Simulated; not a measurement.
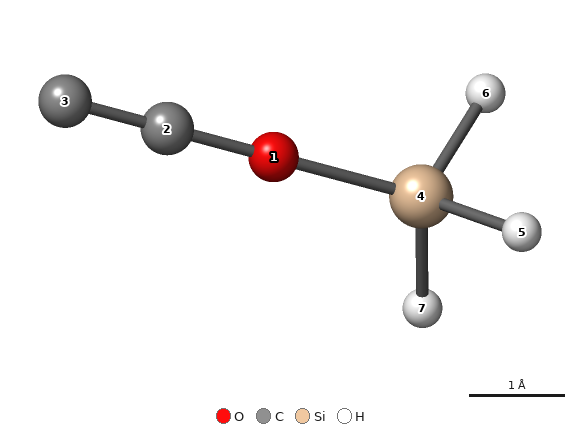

Starting structure of C₂H₃OSi (charge −1). A ball-and-stick model, seen at a tilt.



Computed with RKS PBE-D4/def2-SVPD.

Input file:
```yaml
crystal:
  periodic: [false, false, false]
  atoms:
    - {symbol: O, position_ang: [0.335958, -0.550923, 0.368293]}
    - {symbol: C, position_ang: [0.905991, -1.477519, 0.989092]}
    - {symbol: C, position_ang: [1.453770, -2.368759, 1.586027]}
    - {symbol: Si, position_ang: [-0.452373, 0.737326, -0.493448]}
    - {symbol: H, position_ang: [0.348715, 1.357072, -1.614421]}
    - {symbol: H, position_ang: [-0.843402, 1.935145, 0.340084]}
    - {symbol: H, position_ang: [-1.748658, 0.367668, -1.175627]}
basis:
  gaussian: {orbitals: def2-SVPD}
total_charge: -1
hamiltonian: {xc: pbe, dispersion: d4}
relax: {f_tol: 0.03, max_steps: 250}
```

Run as
```bash
dft run in.yaml --threads 2 --pin off --events-out ev --progress --plain --max-ram 4352MiB
```

> Where does the relaxation end?

The largest move after the best rigid fit is that of C3, 1.23 Å. By element the largest moves are C 1.23 Å, O 1.09 Å, H 0.75 Å, Si 0.24 Å. Some distances before and after: C2–Si4 2.991 → 2.356 Å, O1–C2 1.253 → 1.380 Å, C2–C3 1.204 → 1.267 Å, O1–Si4 1.739 → 1.700 Å. Bond angles that change, for instance: C2–O1–Si4 179.9° → 99.2°, O1–Si4–H7 115.6° → 105.0°, H5–Si4–H6 102.8° → 110.7°. The energy falls by 24.2 kcal/mol in 18 geometry steps. The largest force component goes from 5.9 to 0.027 eV/Å. The forces were under the threshold at step 4 (counted from 0), but the run went on from there. Cost: 34 s on 2 threads of Arm Neoverse V1, with other jobs on the host.

The structure at the end:

```xyz
7

O    -0.5150   -1.1287    0.0222
C     0.6503   -1.2157    0.7562
C     1.7372   -1.1836    1.4067
Si   -0.4385    0.5118   -0.4182
H     0.7530    0.8265   -1.2789
H    -0.4962    1.4344    0.7671
H    -1.6908    0.7554   -1.2550
```

After the run, drawn alike:

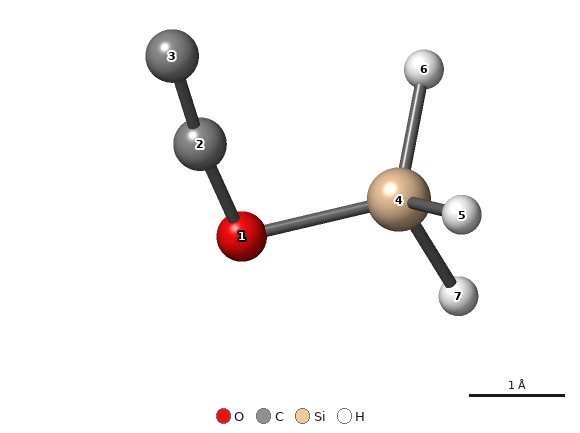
